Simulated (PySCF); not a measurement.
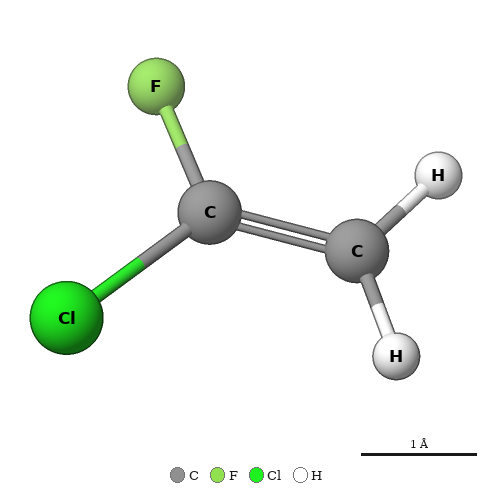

Ball-and-stick drawing of a structure. Double and triple bonds are drawn as two and three sticks.

Computed geometry: PBE0-D3(BJ)/def2-SVP optimisation. No frequency run is at hand to confirm it as a minimum.

Describe the molecule.

It has 6 atoms: 2 carbon, 2 hydrogen, 1 chlorine and 1 fluorine (C2H2ClF). As SMILES it reads `C=C(F)Cl`. It has no ring. Among its groups: alkene, C–F bond, C–Cl bond. The point group is Cs. All atoms lie on one plane. Coordination: 2 C trigonal planar.

Run time: the PBE0-D3(BJ)/def2-SVP geometry optimisation behind this (6 atoms in its input) needed 9.7 s on one thread of Arm Neoverse V1, with a peak memory of 0.3 GiB. The host was shared, so the time is rough.
